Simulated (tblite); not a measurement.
## Geometry relaxation of C₅H₁₂OS₂Si (part 1 of 4)

- system: C₅H₁₂OS₂Si
- method: GFN2-xTB geometry optimisation, gas phase (tblite 0.8.0)

It belongs to a series of runs on one base structure; here: S inserted into a Si-C bond.

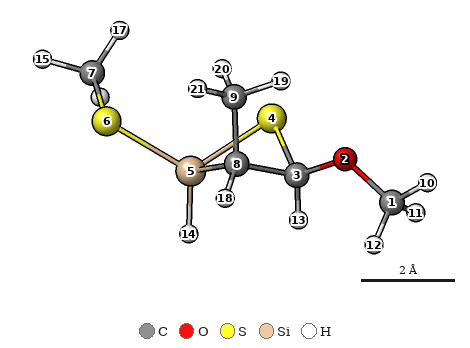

**Figure 1.** The input geometry (ball-and-stick view, seen at a tilt; atoms are numbered from 1 in the order of the input).

## Key numbers

| quantity | value |
| --- | --- |
| outcome | converged |
| total energy | −792.9613 eV |
| hardware | 1 CPU thread, shared host |
| wall time | 1.1 s |
| peak memory | 0.18 GiB |

## Input
```
{"job": {"kind": "relax", "xc": "GFN2-xTB", "basis": "xTB"}, "charge": 0, "multiplicity": 1}
C      3.625100     0.326100    -0.468200
O      2.424700     0.305200     0.230200
C      1.293900     0.231800    -0.515900
S     -0.030900     1.403700    -0.098300
Si    -1.062300    -0.247500    -0.970100
S     -2.897600    -0.813400    -0.055300
C     -4.061100     0.566200     0.100700
C      0.392800    -0.867500    -0.001100
C      0.111800    -0.630200     1.478700
H      4.441000     0.380100     0.277400
H      3.745300     1.214100    -1.117500
H      3.754800    -0.626100    -1.027900
H      1.409900     0.213400    -1.597600
H     -0.917800    -0.446600    -2.404100
H     -5.062900     0.121800     0.330000
H     -4.149600     1.150600    -0.820300
H     -3.775200     1.187300     0.969200
H      0.716500    -1.903100    -0.255400
H      1.028800    -0.238600     1.995800
H     -0.666300     0.189100     1.531400
H     -0.329900    -1.499400     1.962500
```

The first line tells a small driver script what to run in tblite; the rest is the geometry in Å.

Launch command:
```bash
OMP_NUM_THREADS=1 python <driver script> task.json out
```

## What the program printed
```
step      E/eV     max force
  0    -791.08820    4.833
  1    -791.58689    3.077
  2    -791.92566    1.606
  3    -792.07747    1.237
  4    -792.18807    1.108
  5    -792.25755    0.831
  6    -792.31159    0.566
  7    -792.35096    0.520
  8    -792.38367    0.453
  9    -792.41288    0.427
 10    -792.43732    0.354
 11    -792.45899    0.356
 12    -792.47601    0.318
 13    -792.48819    0.286
 14    -792.49596    0.194
 15    -792.50125    0.162
 16    -792.50572    0.189
 17    -792.51008    0.195
 18    -792.51467    0.201
 19    -792.52004    0.224
 20    -792.52680    0.221
 21    -792.53557    0.256
 22    -792.54637    0.347
 23    -792.55860    0.332
 24    -792.57229    0.299
 25    -792.58763    0.324
 26    -792.60505    0.296
 27    -792.62617    0.363
 28    -792.65067    0.367
 29    -792.67374    0.346
 30    -792.69265    0.334
 31    -792.70918    0.340
 32    -792.70683    0.460
 33    -792.72618    0.219
 34    -792.73138    0.175
 35    -792.74387    0.159
 36    -792.74813    0.149
 37    -792.75413    0.143
 38    -792.75827    0.137
 39    -792.76454    0.179
 40    -792.76945    0.174
 41    -792.77416    0.129
 42    -792.77849    0.155
 43    -792.78354    0.181
 44    -792.78827    0.147
 45    -792.79175    0.131
 46    -792.79424    0.129
 47    -792.79696    0.144
 48    -792.80028    0.160
 49    -792.80446    0.151
 50    -792.80814    0.128
 51    -792.81130    0.109
 52    -792.81335    0.119
 53    -792.81934    0.174
 54    -792.82554    0.209
 55    -792.83268    0.231
 56    -792.83499    0.281
 57    -792.84386    0.207
 58    -792.85053    0.188
 59    -792.86280    0.216
 60    -792.87273    0.211
 61    -792.88286    0.291
 62    -792.88626    0.350
 63    -792.89693    0.194
 64    -792.90031    0.138
 65    -792.90412    0.110
 66    -792.90760    0.106
 67    -792.90986    0.094
 68    -792.91169    0.089
 69    -792.91380    0.087
 70    -792.91611    0.087
 71    -792.91823    0.121
 72    -792.91980    0.085
 73    -792.92110    0.075
 74    -792.92246    0.080
 75    -792.92408    0.090
 76    -792.92559    0.072
 77    -792.92681    0.075
 78    -792.92769    0.065
 79    -792.92851    0.066
 80    -792.92957    0.074
 81    -792.93081    0.080
 82    -792.93197    0.076
 83    -792.93287    0.065
 84    -792.93363    0.080
 85    -792.93452    0.090
 86    -792.93570    0.087
 87    -792.93704    0.079
 88    -792.93831    0.064
 89    -792.93934    0.076
 90    -792.94025    0.065
 91    -792.94122    0.069
 92    -792.94252    0.077
 93    -792.94363    0.085
 94    -792.94503    0.081
 95    -792.94671    0.091
 96    -792.94839    0.091
 97    -792.94985    0.089
 98    -792.95118    0.077
 99    -792.95240    0.105
100    -792.95281    0.146
101    -792.95420    0.096
102    -792.95512    0.044
103    -792.95564    0.047
104    -792.95621    0.045
105    -792.95648    0.033
106    -792.95683    0.030
107    -792.95706    0.033
108    -792.95730    0.041
109    -792.95752    0.040
110    -792.95774    0.041
111    -792.95799    0.042
112    -792.95827    0.042
113    -792.95858    0.042
114    -792.95890    0.042
115    -792.95922    0.045
116    -792.95951    0.049
117    -792.95978    0.049
118    -792.95999    0.039
119    -792.96015    0.022
120    -792.96025    0.018
121    -792.96032    0.020
122    -792.96039    0.023
123    -792.96047    0.020
124    -792.96056    0.020
125    -792.96065    0.018
126    -792.96072    0.018
127    -792.96077    0.015
128    -792.96081    0.013
129    -792.96085    0.012
130    -792.96088    0.010
131    -792.96092    0.011
132    -792.96094    0.013
133    -792.96098    0.013
134    -792.96102    0.017
135    -792.96106    0.016
136    -792.96111    0.017
137    -792.96117    0.016
138    -792.96122    0.013
139    -792.96125    0.013
140    -792.96128    0.010
141    -792.96131    0.010
142    -792.96133    0.010
```

## Trajectory as extended XYZ (Å, eV, eV/Å), 39 of the 143 frames kept, from step=0 to step=142
```
21
Properties=species:S:1:pos:R:3:forces:R:3 step=0 energy=-791.08820
C     3.6251    0.3261   -0.4682    1.1230  -0.1050  -0.0720
O     2.4247    0.3052    0.2302    0.7210   0.5500   0.3330
C     1.2939    0.2318   -0.5159   -1.0060  -0.7480   0.9570
S    -0.0309    1.4037   -0.0983    0.0330   4.2640  -2.2740
Si   -1.0623   -0.2475   -0.9701   -1.2300   0.2230  -0.0140
S    -2.8976   -0.8134   -0.0553   -0.2610  -0.4870  -0.0960
C    -4.0611    0.5662    0.1007   -0.8780   0.4270   0.4700
C     0.3928   -0.8675   -0.0011    0.3330  -2.9150  -0.3050
C     0.1118   -0.6302    1.4787   -0.2330   0.2550   0.8270
H     4.4410    0.3801    0.2774   -0.4410  -0.0660  -0.1600
H     3.7453    1.2141   -1.1175   -0.2540  -0.4050  -0.0040
H     3.7548   -0.6261   -1.0279   -0.0100   0.5510  -0.0410
H     1.4099    0.2134   -1.5976    0.4260   0.1380  -0.0140
H    -0.9178   -0.4466   -2.4041   -0.1370   0.1700  -0.1150
H    -5.0629    0.1218    0.3300    0.9130   0.2110  -0.2410
H    -4.1496    1.1506   -0.8203    0.2200  -0.1730   0.3140
H    -3.7752    1.1873    0.9692   -0.0390  -0.1990  -0.6270
H     0.7165   -1.9031   -0.2554    0.3210   0.4110   0.5370
H     1.0288   -0.2386    1.9958   -0.8640  -0.6870  -0.3560
H    -0.6663    0.1891    1.5314    0.8220  -1.3060   0.8310
H    -0.3299   -1.4994    1.9625    0.4380  -0.1090   0.0480
21
Properties=species:S:1:pos:R:3:forces:R:3 step=4 energy=-792.18807
C     3.6540    0.3282   -0.4708   -0.2760   0.0720   0.1160
O     2.4355    0.3470    0.2474   -0.1660   0.0340   0.1380
C     1.2619    0.2078   -0.4653    0.1060   0.3330  -0.0850
S    -0.0183    1.6366   -0.3336    0.1060  -0.8420  -0.7130
Si   -1.1092   -0.1967   -0.9463    0.0480   0.2870   0.0430
S    -2.9483   -0.8479   -0.0608    0.0250  -0.0010  -0.1530
C    -4.0783    0.5765    0.1097    0.0930  -0.1210  -0.0290
C     0.3579   -0.9355    0.0035    0.1910   0.4900  -0.1310
C     0.1038   -0.6734    1.4883   -0.0800  -0.1190   0.1440
H     4.4352    0.3759    0.2862   -0.0150   0.0190  -0.0250
H     3.7315    1.1909   -1.1340    0.0260   0.0580  -0.1040
H     3.7611   -0.5964   -1.0465   -0.0280   0.0130  -0.0280
H     1.4454    0.2136   -1.5470    0.1610  -0.2600   0.1120
H    -0.9436   -0.4237   -2.4006   -0.2750   0.1650   0.2710
H    -5.0363    0.1222    0.3218   -0.1670   0.0370   0.0370
H    -4.1300    1.1454   -0.8064    0.0660   0.0470  -0.1230
H    -3.7682    1.1932    0.9416    0.0940   0.0920   0.0420
H     0.7697   -1.9319   -0.2154   -0.0830   0.3830   0.1570
H     0.9925   -0.2992    1.9828    0.2770  -0.3140   0.0400
H    -0.6290    0.1200    1.5988   -0.1490   0.0460   0.1190
H    -0.2960   -1.5357    1.9909    0.0460  -0.4160   0.1710
21
Properties=species:S:1:pos:R:3:forces:R:3 step=7 energy=-792.35096
C     3.6336    0.3393   -0.4606    0.0890   0.0550  -0.0220
O     2.4228    0.3718    0.2703    0.1120   0.1670  -0.0020
C     1.2652    0.2351   -0.4592    0.0290  -0.1470  -0.1250
S     0.0013    1.6329   -0.5081    0.0890   0.1410   0.1180
Si   -1.1222   -0.1537   -0.9309   -0.0780  -0.4260   0.0030
S    -2.9630   -0.8591   -0.0827    0.1280   0.0920  -0.0860
C    -4.0735    0.5708    0.1069   -0.0960   0.1080  -0.0080
C     0.3556   -0.8993    0.0057   -0.0680  -0.0080   0.2520
C     0.0956   -0.7066    1.5061    0.0700   0.1420   0.1780
H     4.4297    0.3779    0.2861   -0.1060   0.0680  -0.0790
H     3.7273    1.1884   -1.1489   -0.0710   0.0380   0.1350
H     3.7556   -0.5816   -1.0530   -0.2210   0.0640   0.1910
H     1.4844    0.1759   -1.5205    0.2500  -0.3570  -0.2840
H    -0.9914   -0.3942   -2.3685   -0.2510   0.0310  -0.0540
H    -5.0457    0.1292    0.3232    0.0830   0.1670  -0.0160
H    -4.1145    1.1460   -0.8131    0.0020  -0.0710   0.0190
H    -3.7541    1.2033    0.9338    0.0230  -0.1260  -0.0900
H     0.7808   -1.8956   -0.1852   -0.1280   0.3550  -0.1040
H     1.0119   -0.3643    1.9843    0.0660  -0.2060   0.0700
H    -0.6332    0.0968    1.6431    0.0110  -0.1300   0.1740
H    -0.2751   -1.5962    2.0155    0.0670   0.0400  -0.2700
21
Properties=species:S:1:pos:R:3:forces:R:3 step=11 energy=-792.45899
C     3.6227    0.3631   -0.4522   -0.0290   0.0660   0.0380
O     2.4168    0.4231    0.2749   -0.1280   0.0760  -0.0770
C     1.2797    0.2349   -0.4840   -0.0290   0.0770  -0.0190
S     0.0325    1.6378   -0.6134    0.0120  -0.0890   0.0390
Si   -1.1272   -0.1804   -0.9209    0.0280   0.2920  -0.1030
S    -2.9716   -0.8563   -0.1035   -0.1470  -0.1220   0.1320
C    -4.0734    0.5788    0.0966    0.0610  -0.0030  -0.0460
C     0.3478   -0.8560    0.0421    0.1490  -0.0510  -0.2000
C     0.1079   -0.7122    1.5431    0.0990  -0.0590  -0.0980
H     4.4197    0.3965    0.2820    0.0960   0.0720   0.0990
H     3.7125    1.2054   -1.1400    0.0320   0.1200  -0.0430
H     3.7053   -0.5678   -1.0236   -0.0630  -0.0380   0.0260
H     1.5565    0.0682   -1.5367   -0.1040  -0.1550   0.1830
H    -1.0825   -0.3719   -2.3645   -0.1210  -0.1060  -0.1220
H    -5.0483    0.1633    0.3231   -0.0500   0.0200  -0.0080
H    -4.1050    1.1411   -0.8250   -0.0240   0.0910  -0.0960
H    -3.7337    1.1940    0.9194    0.0710   0.0620   0.0330
H     0.7688   -1.8255   -0.1868    0.0370  -0.3490  -0.0590
H     1.0485   -0.4455    2.0121    0.0270   0.0940   0.1810
H    -0.6344    0.0650    1.7213    0.1470   0.0470   0.2270
H    -0.2517   -1.6387    1.9804   -0.0650  -0.0450  -0.0880
21
Properties=species:S:1:pos:R:3:forces:R:3 step=15 energy=-792.50125
C     3.6177    0.3852   -0.4440   -0.0120   0.0530   0.0140
O     2.4040    0.4629    0.2703    0.0140   0.0560   0.0320
C     1.2806    0.2368   -0.4946    0.0020  -0.0990   0.0460
S     0.0481    1.6364   -0.6518   -0.0080  -0.0420  -0.0190
Si   -1.1335   -0.1624   -0.9288   -0.0310  -0.1260   0.0300
S    -2.9863   -0.8669   -0.0962    0.0980   0.1050  -0.0090
C    -4.0692    0.5863    0.0868    0.0020   0.0190  -0.0030
C     0.3558   -0.8552    0.0345   -0.0910  -0.0600   0.0640
C     0.1288   -0.7240    1.5469    0.0070  -0.0650   0.0020
H     4.4212    0.4175    0.2910   -0.0750   0.0540  -0.0040
H     3.7127    1.2263   -1.1392    0.0590  -0.0220   0.0010
H     3.6755   -0.5593   -1.0023    0.0520   0.0960   0.0380
H     1.5709    0.0005   -1.5249   -0.0690   0.0700  -0.0450
H    -1.1431   -0.3804   -2.3793   -0.0620  -0.0540   0.0680
H    -5.0517    0.1861    0.3200    0.0180   0.0530  -0.0170
H    -4.1029    1.1496   -0.8394    0.0270  -0.0080   0.0300
H    -3.7148    1.1974    0.9110    0.0110   0.0330  -0.0720
H     0.7658   -1.8416   -0.1966   -0.0710   0.0320  -0.0030
H     1.0628   -0.4701    2.0473   -0.0160  -0.0640  -0.0670
H    -0.6019    0.0528    1.7864    0.1440  -0.0080  -0.0740
H    -0.2494   -1.6610    1.9473    0.0020  -0.0230  -0.0110
21
Properties=species:S:1:pos:R:3:forces:R:3 step=19 energy=-792.52004
C     3.6102    0.4118   -0.4347    0.0230   0.0090   0.0040
O     2.3934    0.4942    0.2719   -0.0540  -0.0730  -0.0750
C     1.2779    0.2210   -0.4911   -0.0440   0.0960  -0.0670
S     0.0507    1.6185   -0.6815   -0.0920   0.0390   0.0220
Si   -1.1383   -0.1752   -0.9266    0.0540   0.0030   0.0130
S    -2.9785   -0.8522   -0.0875   -0.1300  -0.0800   0.1180
C    -4.0639    0.5967    0.0798    0.0200   0.0660  -0.0110
C     0.3472   -0.8668    0.0397    0.1010   0.0050  -0.0350
C     0.1415   -0.7494    1.5493    0.0000   0.0030   0.0270
H     4.4068    0.4460    0.3020    0.0200   0.0700   0.1050
H     3.7281    1.2376   -1.1418   -0.0400   0.0790   0.0030
H     3.6749   -0.5331   -0.9833    0.0330  -0.0400  -0.0100
H     1.5603   -0.0175   -1.5233    0.0480   0.0080   0.0090
H    -1.1928   -0.4023   -2.3698    0.0080  -0.0730  -0.0180
H    -5.0505    0.2107    0.3146    0.0190   0.0050   0.0090
H    -4.0938    1.1556   -0.8457    0.0230   0.0240  -0.0890
H    -3.7002    1.2137    0.8915    0.0020   0.0860   0.0380
H     0.7457   -1.8508   -0.2030    0.0000  -0.0900  -0.0330
H     1.0754   -0.5056    2.0482    0.1470  -0.1600  -0.0550
H    -0.5523    0.0492    1.8022   -0.0980   0.0380  -0.0420
H    -0.2507   -1.6851    1.9333   -0.0400  -0.0170   0.0880
21
Properties=species:S:1:pos:R:3:forces:R:3 step=22 energy=-792.54637
C     3.6064    0.4543   -0.4207    0.0300  -0.0430  -0.0080
O     2.3691    0.5230    0.2559    0.1140  -0.0390   0.0990
C     1.2644    0.2068   -0.4986    0.0110   0.1690  -0.0740
S     0.0277    1.6036   -0.6996   -0.1170  -0.1800   0.0080
Si   -1.1367   -0.2115   -0.9185   -0.3290   0.1110   0.0010
S    -2.9894   -0.8387   -0.0443    0.0350  -0.0890   0.0520
C    -4.0511    0.6293    0.0673   -0.0250   0.0760   0.0190
C     0.3493   -0.8926    0.0441    0.0220  -0.0150  -0.1860
C     0.1616   -0.7865    1.5556    0.0630   0.0400  -0.0740
H     4.3845    0.5082    0.3422   -0.1090   0.0430  -0.0330
H     3.7440    1.2705   -1.1414   -0.1310   0.0130   0.1120
H     3.6891   -0.4987   -0.9550    0.0880  -0.0030   0.0100
H     1.5478   -0.0290   -1.5271    0.0810  -0.0570  -0.0980
H    -1.2592   -0.4595   -2.3577    0.1000  -0.0500   0.0480
H    -5.0410    0.2514    0.3076    0.0350   0.0800   0.0080
H    -4.0739    1.1682   -0.8724    0.0460  -0.0330  -0.0380
H    -3.6808    1.2600    0.8673   -0.0430   0.0810  -0.0040
H     0.7119   -1.8852   -0.2236    0.1570   0.0060   0.0120
H     1.1234   -0.5944    2.0290   -0.0060  -0.1340   0.0100
H    -0.4919    0.0526    1.8025    0.0120  -0.1270   0.0600
H    -0.2643   -1.7148    1.9315   -0.0330   0.1500   0.0770
21
Properties=species:S:1:pos:R:3:forces:R:3 step=26 energy=-792.60505
C     3.5979    0.5230   -0.3925   -0.1530   0.0020   0.0670
O     2.3348    0.5571    0.2407   -0.2200  -0.1210  -0.0730
C     1.2436    0.2018   -0.5318   -0.0150  -0.2910   0.0050
S    -0.0477    1.5413   -0.7314    0.0820   0.0850  -0.0190
Si   -1.1982   -0.2690   -0.8950    0.1980  -0.1980   0.0510
S    -3.0178   -0.8239    0.0600   -0.1250   0.1660   0.0900
C    -4.0243    0.7017    0.0480    0.0340  -0.1020   0.0220
C     0.3480   -0.9370    0.0117   -0.0880   0.0340   0.0870
C     0.2136   -0.8538    1.5380   -0.0200  -0.0560  -0.0920
H     4.3203    0.6366    0.4135    0.0450  -0.0270  -0.0300
H     3.7338    1.3379   -1.1122   -0.1420   0.0010   0.0190
H     3.7483   -0.4359   -0.9017    0.0620   0.0430   0.0340
H     1.5476   -0.0498   -1.5556    0.0400   0.0820   0.0230
H    -1.3501   -0.5825   -2.3187    0.0690  -0.0050   0.0420
H    -5.0193    0.3528    0.2974   -0.1100   0.1430  -0.0020
H    -4.0200    1.1782   -0.9287    0.0700  -0.1140   0.0910
H    -3.6574    1.3735    0.8179    0.0000   0.0130  -0.0880
H     0.6981   -1.9375   -0.2618    0.1920   0.2130  -0.0720
H     1.2080   -0.7977    1.9864   -0.1670   0.1040  -0.0380
H    -0.3706    0.0268    1.8127    0.2350  -0.0070   0.0840
H    -0.2971   -1.7265    1.9476    0.0140   0.0340  -0.1990
```

Hardware used: one thread of AMD EPYC 9R45. The machine was shared with other jobs.
